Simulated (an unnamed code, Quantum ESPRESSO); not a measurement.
# Fe(100), 5 layers: capacitance across a vacuum gap, part 2 of 9

Wanted: the capacitance of Fe(100), 5 layers by the effective screening medium.

Quantum ESPRESSO 7.5; plane-wave DFT, PBE, GBRV ultrasoft pseudopotentials; geometry by the unnamed code with PAW datasets.

So far. Step 2 (Geometry from the unnamed code): The relaxation lowers the energy by 4 meV an atom. Held were the atoms numbered 1, 2 and 3; the forces quoted are those on the free ones.

**3. Ground state: charge -0.0247 e**

ESM with bc3 puts vacuum below and a metal electrode at the cell's upper end, z = c/2, which holds the counter charge and sets the zero of potential. tot_charge counts missing electrons, so a negative value adds electrons. The energies and forces that the log prints for charged cells are not used here.

Level of this step: plane-wave DFT, PBE, GBRV ultrasoft pseudopotentials (Quantum ESPRESSO 7.5).

Input file q0.in:

```
&control
  prefix = 'q0'
  outdir = './out'
  pseudo_dir = './pseudo'
  calculation = 'scf'
  tprnfor = .true.
/
&system
  ibrav = 0
  nat = 5
  ntyp = 1
  ecutwfc = 40
  ecutrho = 200
  occupations = 'smearing'
  smearing = 'mv'
  degauss = 0.02
  assume_isolated = 'esm'
  esm_bc = 'bc3'
  tot_charge = -0.0247
  nspin = 2
  starting_magnetization(1) = 0.42
/
&electrons
  conv_thr = 1e-08
  mixing_beta = 0.4
  electron_maxstep = 120
  mixing_mode = 'local-TF'
/
ATOMIC_SPECIES
  Fe  55.8450  fe_pbe_v1.5.uspp.F.UPF
CELL_PARAMETERS angstrom
  2.87000000000000 0.00000000000000 0.00000000000000
  0.00000000000000 2.87000000000000 0.00000000000000
  0.00000000000000 0.00000000000000 20.74000000000000
ATOMIC_POSITIONS crystal
  Fe  0.000000000000 0.000000000000 -0.015867203850
  Fe  0.500000000000 0.500000000000 0.053322767150
  Fe  0.000000000000 0.000000000000 0.122512738250
  Fe  0.500000000000 0.500000000000 0.191857729732
  Fe  -0.000000000000 0.000000000000 0.256947242423
K_POINTS automatic
  8 8 1 0 0 0
```

The run is started by

```bash
> OMP_NUM_THREADS=1 mpirun -n 4 pw.x -nk 4 -in q0.in > q0.out
```

What it wrote:

```text
Program PWSCF v.7.5 starts
[citation notice left out]

     Parallel version (MPI & OpenMP), running on       4 processor cores
     Number of MPI processes:                 4
     Threads/MPI process:                     1

     MPI processes distributed on     1 nodes
[...]
Current dimensions of program PWSCF are:
     Max number of different atomic species (ntypx) = 10
     Max number of k-points (npk) =  40000
     Max angular momentum in pseudopotentials (lmaxx) =  4
     Message from routine setup:
     using ibrav=0 with symmetry is DISCOURAGED, use correct ibrav instead

     K-points division:     npool     =       4
     Subspace diagonalization in iterative solution of the eigenvalue problem:
     a serial algorithm will be used

     G-vector sticks info
     --------------------
     sticks:   dense  smooth     PW     G-vecs:    dense   smooth      PW
     Sum         481     373    121                55129    39449    7129

     Using Slab Decomposition

     bravais-lattice index     =            0
     lattice parameter (alat)  =       5.4235  a.u.
     unit-cell volume          =    1152.8403 (a.u.)^3
     number of atoms/cell      =            5
     number of atomic types    =            1
     number of electrons       =        80.02
     number of Kohn-Sham states=           48
     kinetic-energy cutoff     =      40.0000  Ry
     charge density cutoff     =     200.0000  Ry
     scf convergence threshold =      1.0E-08
     mixing beta               =       0.4000
     number of iterations used =            8  local-TF  mixing
     Exchange-correlation=  SLA  PW   PBX  PBC
                           (   1   4   3   4   0   0   0)

     Effective Screening Medium Method
     =================================
     Boundary Conditions: Vacuum-Slab-Metal
     total charge in unit cell        =  -0.0247
     grid points for fit at edges     =        4

     celldm(1)=   5.423514  celldm(2)=   0.000000  celldm(3)=   0.000000
     celldm(4)=   0.000000  celldm(5)=   0.000000  celldm(6)=   0.000000

     crystal axes: (cart. coord. in units of alat)
               a(1) = (   1.000000   0.000000   0.000000 )
               a(2) = (   0.000000   1.000000   0.000000 )
               a(3) = (   0.000000   0.000000   7.226481 )

     reciprocal axes: (cart. coord. in units 2 pi/alat)
               b(1) = (  1.000000  0.000000  0.000000 )
               b(2) = (  0.000000  1.000000  0.000000 )
               b(3) = (  0.000000  0.000000  0.138380 )

     PseudoPot. # 1 for Fe read from file:
     ./pseudo/fe_pbe_v1.5.uspp.F.UPF
     Pseudo is Ultrasoft + core correction, Zval = 16.0
     Generated by new atomic code, or converted to UPF format
     Using radial grid of  861 points,  6 beta functions with:
                l(1) =   0
                l(2) =   0
                l(3) =   1
                l(4) =   1
                l(5) =   2
                l(6) =   2
     Q(r) pseudized with  8 coefficients,  rinner =    1.000   1.000   1.000
                                                       1.000   1.000

     atomic species   valence    mass     pseudopotential
     Fe               16.00    55.84500     Fe( 1.00)

     Starting magnetic structure
     atomic species   magnetization
     Fe              0.420

      8 Sym. Ops. (no inversion) found

   Cartesian axes

     site n.     atom                  positions (alat units)
         1        Fe     tau(   1) = (   0.0000000   0.0000000  -0.1146640  )
         2        Fe     tau(   2) = (   0.5000000   0.5000000   0.3853360  )
         3        Fe     tau(   3) = (   0.0000000   0.0000000   0.8853360  )
         4        Fe     tau(   4) = (   0.5000000   0.5000000   1.3864562  )
         5        Fe     tau(   5) = (   0.0000000   0.0000000   1.8568243  )

     number of k points=    15  Marzari-Vanderbilt smearing, width (Ry)=  0.0200
                       cart. coord. in units 2pi/alat
        k(    1) = (   0.0000000   0.0000000   0.0000000), wk =   0.0156250
        k(    2) = (   0.0000000   0.1250000   0.0000000), wk =   0.0625000
        k(    3) = (   0.0000000   0.2500000   0.0000000), wk =   0.0625000
        k(    4) = (   0.0000000   0.3750000   0.0000000), wk =   0.0625000
        k(    5) = (   0.0000000  -0.5000000   0.0000000), wk =   0.0312500
        k(    6) = (   0.1250000   0.1250000   0.0000000), wk =   0.0625000
        k(    7) = (   0.1250000   0.2500000   0.0000000), wk =   0.1250000
        k(    8) = (   0.1250000   0.3750000   0.0000000), wk =   0.1250000
        k(    9) = (   0.1250000  -0.5000000   0.0000000), wk =   0.0625000
        k(   10) = (   0.2500000   0.2500000   0.0000000), wk =   0.0625000
[...]
k(   15) = (  -0.5000000  -0.5000000   0.0000000), wk =   0.0156250

     Dense  grid:    55129 G-vectors     FFT dimensions: (  25,  25, 180)

     Smooth grid:    39449 G-vectors     FFT dimensions: (  24,  24, 160)

     Check: negative core charge=   -0.000033
     Generating pointlists ...
     new r_m :   0.3503 (alat units)  1.9000 (a.u.) for type    1

     Initial potential from superposition of free atoms

     starting charge      75.0000, renormalised to      80.0247

     negative rho (up, down):  3.303E-04 1.349E-04
     Starting wfcs are   65 randomized atomic wfcs

     Self-consistent Calculation

     iteration #  1     ecut=    40.00 Ry     beta= 0.40
     Davidson diagonalization with overlap
     ethr =  1.00E-02,  avg # of iterations =  5.1

     negative rho (up, down):  1.601E-02 1.298E-02

     total energy              =   -1250.38267226 Ry
     estimated scf accuracy    <      16.07730829 Ry

     total magnetization       =    15.54 Bohr mag/cell
     absolute magnetization    =    16.03 Bohr mag/cell

     iteration #  2     ecut=    40.00 Ry     beta= 0.40
[...]
negative rho (up, down):  2.574E-02 2.677E-02

[...]
total energy              =   -1249.74721789 Ry
     estimated scf accuracy    <       4.64794195 Ry

     total magnetization       =    15.07 Bohr mag/cell
     absolute magnetization    =    15.49 Bohr mag/cell

     iteration #  3     ecut=    40.00 Ry     beta= 0.40
[...]
iteration # 32     ecut=    40.00 Ry     beta= 0.40
[...]
c_bands:  2 eigenvalues not converged
[...]
negative rho (up, down):  3.123E-04 6.271E-04

[...]
total energy              =   -1251.55940806 Ry
     estimated scf accuracy    <       0.00000031 Ry

     total magnetization       =    13.59 Bohr mag/cell
     absolute magnetization    =    14.21 Bohr mag/cell

     iteration # 33     ecut=    40.00 Ry     beta= 0.40
[...]
c_bands:  1 eigenvalues not converged
[...]
negative rho (up, down):  3.091E-04 6.242E-04

[...]
total energy              =   -1251.55942274 Ry
     estimated scf accuracy    <       0.00000026 Ry

     total magnetization       =    13.59 Bohr mag/cell
     absolute magnetization    =    14.21 Bohr mag/cell

     iteration # 34     ecut=    40.00 Ry     beta= 0.40
[...]
negative rho (up, down):  3.058E-04 6.215E-04

[...]
total energy              =   -1251.55944608 Ry
     estimated scf accuracy    <       0.00000013 Ry

     total magnetization       =    13.59 Bohr mag/cell
     absolute magnetization    =    14.21 Bohr mag/cell

     iteration # 35     ecut=    40.00 Ry     beta= 0.40
[...]
c_bands:  1 eigenvalues not converged
[...]
negative rho (up, down):  3.109E-04 6.268E-04

[...]
total energy              =   -1251.55945713 Ry
     estimated scf accuracy    <       0.00000020 Ry

     total magnetization       =    13.59 Bohr mag/cell
     absolute magnetization    =    14.21 Bohr mag/cell

     iteration # 36     ecut=    40.00 Ry     beta= 0.40
[...]
negative rho (up, down):  3.109E-04 6.269E-04

[...]
total energy              =   -1251.55947249 Ry
     estimated scf accuracy    <       0.00000004 Ry

     total magnetization       =    13.59 Bohr mag/cell
     absolute magnetization    =    14.21 Bohr mag/cell

     iteration # 37     ecut=    40.00 Ry     beta= 0.40
[...]
c_bands:  2 eigenvalues not converged
[...]
negative rho (up, down):  3.075E-04 6.237E-04

[...]
total energy              =   -1251.55948255 Ry
     estimated scf accuracy    <       0.00000001 Ry

     total magnetization       =    13.59 Bohr mag/cell
     absolute magnetization    =    14.21 Bohr mag/cell

     iteration # 38     ecut=    40.00 Ry     beta= 0.40
[...]
c_bands:  2 eigenvalues not converged
[...]
negative rho (up, down):  3.065E-04 6.229E-04

     Magnetic moment per site  (integrated on atomic sphere of radius R)
     atom   1 (R=0.350)  charge= 14.1629  magn=  2.9995
     atom   2 (R=0.350)  charge= 14.3216  magn=  2.4761
     atom   3 (R=0.350)  charge= 14.3104  magn=  2.6194
     atom   4 (R=0.350)  charge= 14.3518  magn=  2.4207
     atom   5 (R=0.350)  charge= 14.1936  magn=  2.9645

[...]
End of self-consistent calculation

 ------ SPIN UP ------------

          k = 0.0000 0.0000 0.0000 (  4959 PWs)   bands (ev):

   -91.0548 -90.9914 -90.4546 -90.2784 -90.2146 -57.2183 -57.1787 -57.0093
   -57.0093 -56.9408 -56.9408 -56.5291 -56.4901 -56.4901 -56.2958 -56.2958
   -56.2746 -56.2287 -56.2287 -56.1894 -10.1074  -8.6356  -6.9175  -6.8280
    -6.7591  -6.4236  -6.3270  -5.4353  -4.7970  -4.7970  -4.7563  -4.7563
    -4.6383  -4.4544  -4.4544  -4.3906  -4.3657  -4.2522  -4.1529  -3.8223
    -3.6161  -3.6161  -3.6142  -3.1415  -3.0243  -2.7342  -2.7342  -2.5160

          k = 0.0000 0.1250 0.0000 (  4965 PWs)   bands (ev):

   -91.0540 -90.9905 -90.4528 -90.2785 -90.2148 -57.2184 -57.1792 -57.0177
   -57.0079 -56.9493 -56.9387 -56.5325 -56.5015 -56.4847 -56.3010 -56.2975
   -56.2733 -56.2330 -56.2307 -56.1870  -9.8045  -8.3748  -6.7771  -6.7226
    -6.6201  -6.3915  -6.1755  -5.4161  -4.9662  -4.8954  -4.8682  -4.8566
    -4.7607  -4.7128  -4.5996  -4.1476  -4.1349  -4.1073  -4.0699  -3.8703
    -3.6516  -3.5705  -3.3032  -3.1770  -3.1744  -2.9553  -2.5908  -2.5362

          k = 0.0000 0.2500 0.0000 (  4941 PWs)   bands (ev):

   -91.0522 -90.9884 -90.4484 -90.2790 -90.2152 -57.2186 -57.1806 -57.0376
   -57.0043 -56.9695 -56.9337 -56.5428 -56.5258 -56.4703 -56.3147 -56.3027
   -56.2746 -56.2435 -56.2304 -56.1819  -8.9542  -7.7276  -6.6355  -6.5142
    -6.4250  -6.2501  -5.6719  -5.2590  -5.1919  -5.0616  -5.0355  -4.9808
    -4.8635  -4.8161  -4.6582  -4.2610  -4.0594  -3.9053  -3.8338  -3.6181
    -3.5895  -3.5138  -3.4027  -3.2082  -3.1398  -3.0770  -2.5216  -2.3936

          k = 0.0000 0.3750 0.0000 (  4915 PWs)   bands (ev):

   -91.0503 -90.9864 -90.4439 -90.2796 -90.2155 -57.2190 -57.1822 -57.0573
   -57.0007 -56.9894 -56.9287 -56.5555 -56.5470 -56.4533 -56.3342 -56.3106
   -56.2674 -56.2539 -56.2344 -56.1761  -7.7980  -7.2057  -6.6935  -6.4415
    -6.3576  -5.7822  -5.5232  -5.4004  -5.2012  -5.1094  -5.0949  -4.9604
    -4.8847  -4.3761  -4.2899  -4.2241  -4.0405  -4.0208  -3.7653  -3.5979
    -3.5413  -3.4087  -3.2494  -3.0039  -2.9787  -2.5384  -2.3864  -2.3344

          k = 0.0000-0.5000 0.0000 (  4938 PWs)   bands (ev):

   -91.0496 -90.9855 -90.4420 -90.2799 -90.2157 -57.2192 -57.1829 -57.0654
   -56.9993 -56.9975 -56.9266 -56.5612 -56.5552 -56.4451 -56.3436 -56.3153
   -56.2580 -56.2568 -56.2429 -56.1732  -7.1193  -6.9530  -6.8982  -6.4372
    -6.3400  -5.6171  -5.4882  -5.3711  -5.2475  -5.1623  -5.0377  -5.0223
    -4.8448  -4.4526  -4.3002  -4.0126  -3.9248  -3.8726  -3.8155  -3.5180
    -3.4832  -3.2528  -2.9083  -2.3828  -2.2812  -2.2477  -2.1670  -2.0488

          k = 0.1250 0.1250 0.0000 (  4953 PWs)   bands (ev):

   -91.0533 -90.9897 -90.4512 -90.2786 -90.2148 -57.2181 -57.1793 -57.0170
   -57.0157 -56.9489 -56.9461 -56.5345 -56.5009 -56.4922 -56.3057 -56.3014
   -56.2715 -56.2355 -56.2322 -56.1860  -9.5083  -8.1123  -6.6009  -6.5914
    -6.5059  -6.1912  -6.1899  -5.4813  -5.1605  -5.0789  -4.9103  -4.8612
    -4.8170  -4.7426  -4.6674  -4.4045  -4.0465  -3.9955  -3.8953  -3.8891
    -3.5171  -3.5024  -3.3543  -3.3066  -3.0415  -2.7380  -2.6984  -2.6750

[...]
the Fermi energy is    -2.1556 ev

!    total energy              =   -1251.55949362 Ry
     estimated scf accuracy    <          5.3E-09 Ry
     smearing contrib. (-TS)   =       0.00175948 Ry
     internal energy E=F+TS    =   -1251.56125310 Ry

     The total energy is F=E-TS. E is the sum of the following terms:
     one-electron contribution =  -69576.74339668 Ry
     hartree contribution      =   34776.31072753 Ry
     xc contribution           =    -146.04119979 Ry
     ewald contribution        =   33694.91261583 Ry

     total magnetization       =    13.59 Bohr mag/cell
     absolute magnetization    =    14.21 Bohr mag/cell

     convergence has been achieved in  38 iterations

     negative rho (up, down):  3.065E-04 6.229E-04

     Forces acting on atoms (cartesian axes, Ry/au):

     atom    1 type  1   force =     0.00000000    0.00000000    0.01689640
     atom    2 type  1   force =     0.00000000    0.00000000   -0.01810429
     atom    3 type  1   force =     0.00000000    0.00000000   -0.00356093
     atom    4 type  1   force =     0.00000000    0.00000000    0.00286148
     atom    5 type  1   force =     0.00000000    0.00000000    0.00103416

     Total force =     0.025203     Total SCF correction =     0.000528

[...]
=------------------------------------------------------------------------------=
   JOB DONE.
=------------------------------------------------------------------------------=
[...]
```

Numbers from this step:

| Property | Result |
| --- | --- |
| Fermi energy | -2.156 eV |
| magnetization | 13.59 μB |
| absolute magnetization | 14.21 μB |
| site moments | 2.999, 2.476, 2.619, 2.421, 2.965 μB |
| vacuum line at the lower end of the cell, over the Fermi level | 3.867 eV |
| slope of the potential above | -0.5380 eV/Å |
| vacuum line at the upper end of the cell, over the Fermi level | 2.156 eV |

The potential energy, planar mean oscillates, so the rows of the table below give means over windows of 1.44 Å about each position, cut where the curve ends. Its maxima inside the range that stand out by 2 % of the span (Å: eV): 0.3: -5.72, 1.8: -5.53, 3.2: -5.53, 4.6: -7.13, 7.5: 3.43. Its minima: -0.3: -16.9, 1.1: -16.8, 2.5: -16.8, 4.0: -16.9, 5.3: -17.0.

Electrostatic potential energy of an electron; zero at the Fermi level. The potential energy, planar mean by z; means over each step:

```tsv
z (Å)	potential energy, planar mean (eV)
-9.65	3.87
-8.21	3.86
-6.77	3.86
-5.33	3.86
-3.89	3.84
-2.45	3.52
-1.01	-5.06
0.43	-11.3
1.87	-11.2
3.31	-11.2
4.75	-12.4
6.19	-2.61
7.63	3.33
9.07	2.85
```

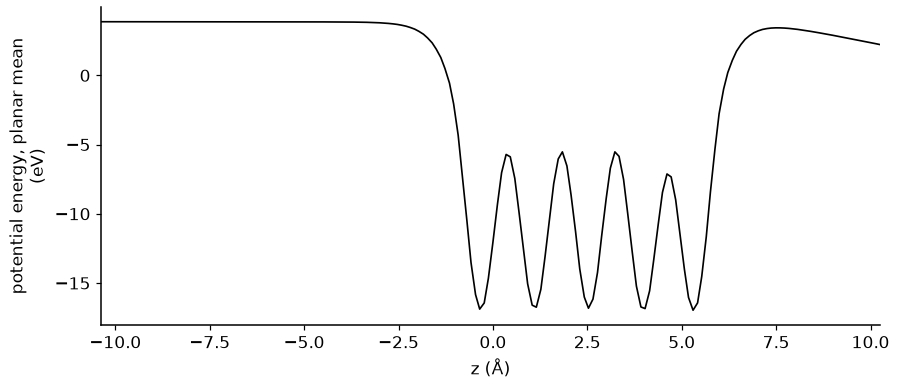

Potential energy, planar mean against z.

Routines nest. By routine:

```tsv
routine	calls
PWSCF	1
electrons	1
c_bands	38
cegterg	304
h_psi	1946
fftw	92452
vloc_psi	1946
sum_band	38
mix_rho	38
calbec	2282
h_psi:calbec	1946
ffts	4701
add_vuspsi	1946
s_psi	1946
```

The run needed 38 iterations to bring the estimated error under 1e-08 Ry. The cell keeps a moment of 13.6 μB.

Inside the slab this potential holds the local part of the pseudopotentials, which can be repulsive at the nuclei; only its value in the vacuum has a meaning of its own.

Gauss's law asks for a slope of 180.95 q/A = -0.543 eV/Å in the gap; the run gives -0.538.

(Part 2 of 9 ends here.)

[Logs are printed without paths, hosts, clocks, repeated set-up lines and the standing remarks that a program may print on its own settings, such as how far it seeks lower states.]

[Hosts, paths, dates, database ids (printed as entryN), source tags and the programs' standing remarks are cut or masked in the printed files.]

[Maps of the electrostatic potential energy from the unnamed code leave out the sawtooth potential of an applied field or a dipole correction, so their vacuum need not be flat; planar profiles and work functions include it.]
